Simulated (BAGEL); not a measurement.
# GeSiH5F (SMILES [F][GeH2][SiH3]): HF/3-21G (density fitting with qzvpp-jkfit)

What is the vertical ionisation energy of GeSiH5F at HF/3-21G (density fitting with qzvpp-jkfit)? 

The results are computed with BAGEL 1.2.2.

3 further runs of the same task are left out: 1 that didn't finish, 2 set aside as unsound or not needed.

### Step 1. The system as given

GeSiH5F has 8 atoms, charge 0, and is taken as a singlet. As SMILES, `[F][GeH2][SiH3]`. The coordinates come from a PBE0-D4/def2-TZVP relaxation.

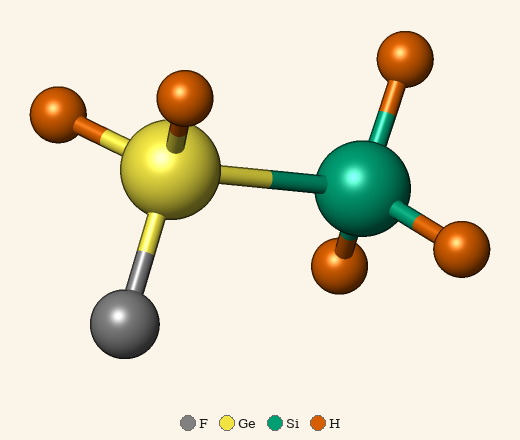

Viewed from a chosen angle; fluorine grey, germanium yellow, silicon teal, hydrogen orange.

### Step 2. The energy at HF/3-21G (density fitting with qzvpp-jkfit)

Input file job.json:

```json
{ "bagel": [

{
  "title": "molecule",
  "basis": "3-21g",
  "df_basis": "qzvpp-jkfit",
  "angstrom": true,
  "geometry": [
    { "atom": "F", "xyz": [   -2.004400,    1.117400,   -0.231100 ] },
    { "atom": "Ge", "xyz": [   -0.457300,    0.603500,   -0.870600 ] },
    { "atom": "Si", "xyz": [    0.596000,   -0.672200,    0.846600 ] },
    { "atom": "H", "xyz": [   -0.786700,   -0.198700,   -2.142400 ] },
    { "atom": "H", "xyz": [    0.284000,    1.901000,   -1.239500 ] },
    { "atom": "H", "xyz": [    0.792000,    0.176100,    2.048900 ] },
    { "atom": "H", "xyz": [    1.917000,   -1.138600,    0.347700 ] },
    { "atom": "H", "xyz": [   -0.248200,   -1.845400,    1.184800 ] }
  ]
},
{
  "title": "hf",
  "charge": 0
},
{
  "title": "print",
  "file": "orbitals.molden",
  "orbitals": true
}

]}
```

Command:

```sh
BAGEL_NUM_THREADS=1 BAGEL job.json > job.out
```

The log of the run:

```text
* using 1 threads per process

  ===============================================================
  ===============================================================

  *** Geometry ***

  { "atom" : "F", "xyz" : [     -3.787767,      2.111580,     -0.436716 ] },
  { "atom" : "Ge", "xyz" : [     -0.864172,      1.140450,     -1.645196 ] },
  { "atom" : "Si", "xyz" : [      1.126277,     -1.270274,      1.599842 ] },
  { "atom" : "H", "xyz" : [     -1.486648,     -0.375489,     -4.048549 ] },
  { "atom" : "H", "xyz" : [      0.536682,      3.592369,     -2.342316 ] },
  { "atom" : "H", "xyz" : [      1.496663,      0.332781,      3.871860 ] },
  { "atom" : "H", "xyz" : [      3.622605,     -2.151642,      0.657058 ] },
  { "atom" : "H", "xyz" : [     -0.469030,     -3.487301,      2.238948 ] },

  Number of auxiliary basis functions:      561

  Since a DF basis is specified, we compute 2- and 3-index integrals:
    o Being stored without compression. Storage requirement is 0.013 GB

  Number of basis functions:       54
  Number of electrons      :       60

    * METHOD: MOLECULE                             0.26

  *** RHF ***

  === Nuclear Repulsion ===
   272.6403222070

      * DIIS with orbital gradients will be used.

  === RHF iteration (3-21g) ===
      0      -2454.44341001          0.01956209           0.06
      1      -2454.52316706          0.01229674           0.06
      2      -2454.55606298          0.00103484           0.06
      3      -2454.55668467          0.00015945           0.06
      4      -2454.55670329          0.00005490           0.06
      5      -2454.55670577          0.00001079           0.06
      6      -2454.55670587          0.00000158           0.06
      7      -2454.55670587          0.00000029           0.06
      8      -2454.55670587          0.00000013           0.06
      9      -2454.55670587          0.00000004           0.06
     10      -2454.55670587          0.00000001           0.06
    * SCF iteration converged.

    * Permanent dipole moment:
           (   -0.867716,     0.326619,     0.269091) a.u.

    * METHOD: HF                                   0.83

    * METHOD: PRINT                                0.01

  ===============================================================
```

Wall time 1.2 s (1 thread of Arm Neoverse V1, shared host); peak memory 0.1 GiB.

### Step 3. The doublet cation

Input file calc.json:

```json
{ "bagel": [

{
  "title": "molecule",
  "basis": "3-21g",
  "df_basis": "qzvpp-jkfit",
  "angstrom": "true",
  "geometry": [
    { "atom": "F", "xyz": [   -2.004400,    1.117400,   -0.231100 ] },
    { "atom": "Ge", "xyz": [   -0.457300,    0.603500,   -0.870600 ] },
    { "atom": "Si", "xyz": [    0.596000,   -0.672200,    0.846600 ] },
    { "atom": "H", "xyz": [   -0.786700,   -0.198700,   -2.142400 ] },
    { "atom": "H", "xyz": [    0.284000,    1.901000,   -1.239500 ] },
    { "atom": "H", "xyz": [    0.792000,    0.176100,    2.048900 ] },
    { "atom": "H", "xyz": [    1.917000,   -1.138600,    0.347700 ] },
    { "atom": "H", "xyz": [   -0.248200,   -1.845400,    1.184800 ] }
  ]
},
{
  "title": "uhf",
  "charge": 1,
  "nopen": 1
},
{
  "title": "print",
  "file": "orbitals.molden",
  "orbitals": "true"
}

]}
```

Command:

```sh
BAGEL_NUM_THREADS=1 BAGEL calc.json > calc.out
```

The log of the run:

```text
* using 1 threads per process

  ===============================================================
  ===============================================================

  *** Geometry ***

  { "atom" : "F", "xyz" : [     -3.787767,      2.111580,     -0.436716 ] },
  { "atom" : "Ge", "xyz" : [     -0.864172,      1.140450,     -1.645196 ] },
  { "atom" : "Si", "xyz" : [      1.126277,     -1.270274,      1.599842 ] },
  { "atom" : "H", "xyz" : [     -1.486648,     -0.375489,     -4.048549 ] },
  { "atom" : "H", "xyz" : [      0.536682,      3.592369,     -2.342316 ] },
  { "atom" : "H", "xyz" : [      1.496663,      0.332781,      3.871860 ] },
  { "atom" : "H", "xyz" : [      3.622605,     -2.151642,      0.657058 ] },
  { "atom" : "H", "xyz" : [     -0.469030,     -3.487301,      2.238948 ] },

  Number of auxiliary basis functions:      561

  Since a DF basis is specified, we compute 2- and 3-index integrals:
    o Being stored without compression. Storage requirement is 0.013 GB

  Number of basis functions:       54
  Number of electrons      :       60

    * METHOD: MOLECULE                             0.26

  *** Open-shell HF ***

  === Nuclear Repulsion ===
   272.6403222070

      * DIIS with orbital gradients will be used.

  === UHF iteration (3-21g) ===
      0      -2454.01003475          0.04202848           0.12
      1      -2454.11415747          0.03230676           0.11
      2      -2454.14734197          0.02262274           0.11
      3      -2454.17391097          0.00119186           0.11
      4      -2454.17423323          0.00044087           0.11
      5      -2454.17431992          0.00019428           0.11
      6      -2454.17434486          0.00006442           0.11
      7      -2454.17434860          0.00002524           0.11
      8      -2454.17434935          0.00001372           0.11
      9      -2454.17434959          0.00000852           0.11
     10      -2454.17434967          0.00000474           0.11
     11      -2454.17434970          0.00000222           0.11
     12      -2454.17434971          0.00000096           0.11
     13      -2454.17434971          0.00000041           0.11
     14      -2454.17434971          0.00000014           0.11
     15      -2454.17434971          0.00000006           0.11
     16      -2454.17434971          0.00000004           0.11
     17      -2454.17434971          0.00000003           0.11
     18      -2454.17434971          0.00000002           0.11
     19      -2454.17434971          0.00000001           0.11
    * SCF iteration converged.

    * S^2 (UHF) is 0.7581

    * Permanent dipole moment:
           (   -1.704659,     0.959484,    -0.209597) a.u.

    * METHOD: UHF                                  2.43

    * METHOD: PRINT                                0.01

  ===============================================================
```

Run time: 2.8 s. Hardware: 1 thread of Arm Neoverse V1, shared host; peak memory 0.1 GiB.

### Step 4. What came out

Level: HF/3-21G (density fitting with qzvpp-jkfit).

| quantity | value |
| --- | --- |
| singlet GeSiH5F: total energy | -2454.55671 Eh |
| singlet GeSiH5F: dipole moment | 2.45 D |
| singlet GeSiH5F: HOMO energy | -11.13 eV |
| singlet GeSiH5F: LUMO energy | 2.94 eV |
| singlet GeSiH5F: HOMO–LUMO gap | 14.07 eV |
| doublet cation: total energy | -2454.17435 Eh |
| doublet cation: ⟨S²⟩ | 0.758 |
| vertical ionisation energy (to the doublet cation) | 10.404 eV |

What this shows: Removing an electron at fixed nuclei costs 10.40 eV (1004 kJ/mol). The negative HOMO energy of the first species, 11.13 eV, lies 0.72 eV above that difference.
